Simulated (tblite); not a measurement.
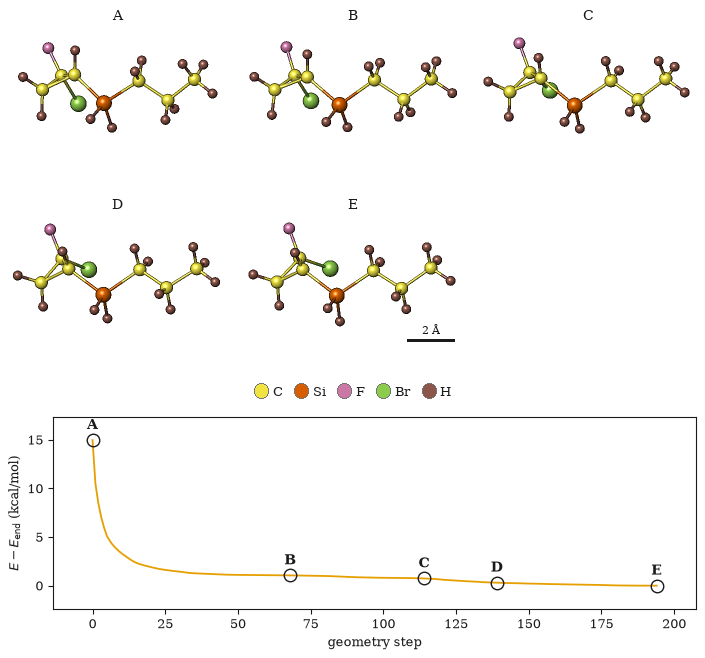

Frames of a relaxation of C6H12BrFSi, marked on the history of the run. The picture is a ball-and-stick view, seen at a tilt.

The calculation used GFN2-xTB geometry optimisation, gas phase in tblite. 

Question: What happens along the run?

Answer: The largest move after the best rigid fit is that of the Br atom, 1.28 Å. Largest moves by element: Br 1.28 Å, H 1.06 Å, F 0.71 Å, C 0.49 Å, Si 0.29 Å. Some distances before and after: C–Si 1.841 → 1.895 Å, C–H 1.128 → 1.080 Å, C–C 1.487 → 1.527 Å, C–Si 1.865 → 1.897 Å. Among the angles between lasting bonds that change: Si–C–C 112.7° → 120.5°, F–C–Br 116.4° → 109.1°, C–C–H 103.7° → 110.5°. Among other motions, torsion angles change about C–Si by about 45°, C–Si by about 30°, C–C by about 25°. Over 194 geometry steps the energy falls by 15.0 kcal/mol. Cost: 6.5 s on 1 thread of Intel(R) Xeon(R) Processor @ 2.50GHz, on a shared host. From step 0 to 68: an H atom moves most (0.45 Å), energy −13.9 kcal/mol. From step 68 to 114: H atoms move most (0.54 Å), energy −0.32 kcal/mol. From step 114 to 139: the Br atom moves most (0.58 Å), energy −0.43 kcal/mol. From step 139 to 194: the Br atom moves most (0.33 Å), energy −0.31 kcal/mol.
